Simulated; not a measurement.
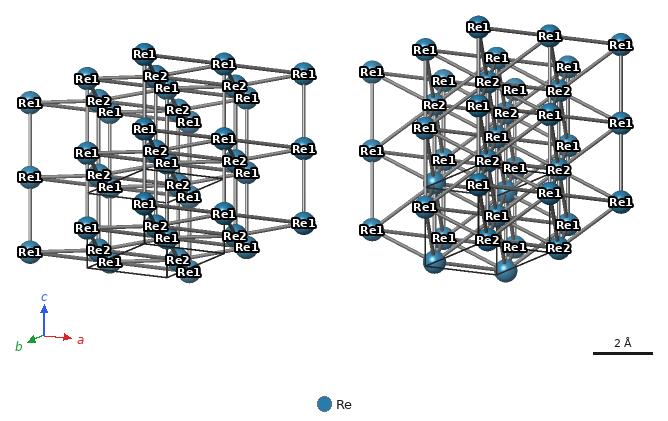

Two geometries of a crystal of Re (a generated structure, set up in Pmmn) (coarse preliminary run), drawn at one scale. One is the start of a relaxation, the other its converged end. A ball-and-stick model of the cell of the calculation, repeated 2 × 2 × 3 with one cell outlined, seen from a free direction.

Computed with DFT PBE, scalar-relativistic, plane waves, PAW. (plane-wave cutoff 420 eV; k-point mesh 6 × 4 × 6; occupations gaussian; smearing width 0.1 eV; no spin polarisation; cell and atoms relaxed; force threshold 0.04 eV/Å; at most 70 steps)

### Which geometry has the lower energy?

The right one is the relaxed one. The largest moves relative to the cell, 0.60 Å, are those of Re1 and Re2. Re1 goes along +c. The volume changes by −12.4 %, with a 3.114 → 2.785 Å (−10.5 %), b 4.163 → 3.866 Å (−7.1 %), c 2.642 → 2.784 Å (+5.4 %). Some distances before and after: Re1–Re2 3.580 → 2.760 Å, Re1–Re1 3.114 → 2.785 Å, Re1–Re2 (another image) 2.605 → 2.759 Å, Re1–Re1 (another image) 2.642 → 2.784 Å. New bonds form, among them: Re1–Re2 (3.58 → 2.76 Å). The space group (tolerance 0.01 Å) goes from Pmmn (No. 59) to I4/mmm (No. 139). The energy falls by 2.293 eV per cell of the calculation in 8 accepted moves (9 points after the start). The largest force component goes from 1.2 to 0.00067 eV/Å. The pressure goes from −6.77 to −0.02 GPa. At 1 point the geometry stayed and the basis and grid were re-selected for the new cell (energy shift of 2.6 meV per cell of the calculation at most each time).

Limits of the set-up: the k-point mesh is coarse for a cell with partly filled bands.

The PBE cell relaxation behind this (2 atoms in its input) took 23 s on one thread of Intel Xeon at 2.7 GHz, with a peak memory of 0.34 GiB. Command: `dft run input.yaml --threads 1 --pin off --max-ram 2560MiB --backend cpu --events-out ev --progress --plain --runs-dir out`. The host was shared, and the program was a development build.
